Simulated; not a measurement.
System: CsH, space group R3m, 2 atoms in the cell, zincblende type, shear (111) strain +1.5%.

```
Cs H
1.0
     0.03588    3.53106    3.53106
     3.53106    0.03588    3.53106
     3.53106    3.53106    0.03588
Cs H
1 1
Direct
  0.00076 0.00076 0.00076
  0.24924 0.24924 0.24924
```

DFT, PBE, plane waves, PAW, no spin polarisation, 6×6×6 k mesh, 420 eV cutoff, Fermi-Dirac smearing of 0.02 eV.

What will the density of states look like?

There is a gap; over the k points computed it is 2.89 eV. The upper group of valence states starts about 1.0 eV under the valence-band top, with a gap beneath it; it holds about 2 electrons a cell.

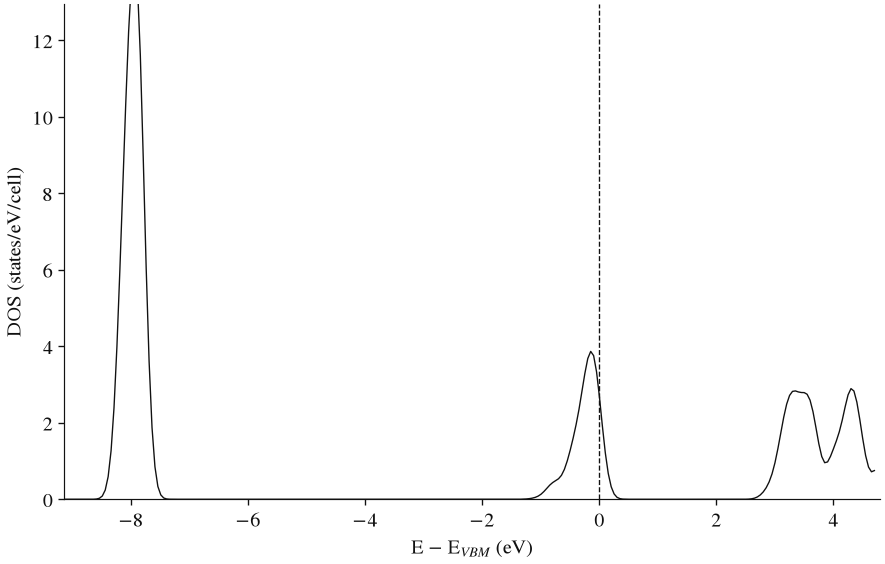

Density of states. Energies are counted from the top of the valence band. The curve is built from the levels of the k mesh with Gaussians 0.3 eV wide, which also blur the band edges.

Timing: the PBE single point behind this (2 atoms in its input) took 2.3 s of wall time on 4 threads of Arm Neoverse N1. The host was shared, and the program was a development build.
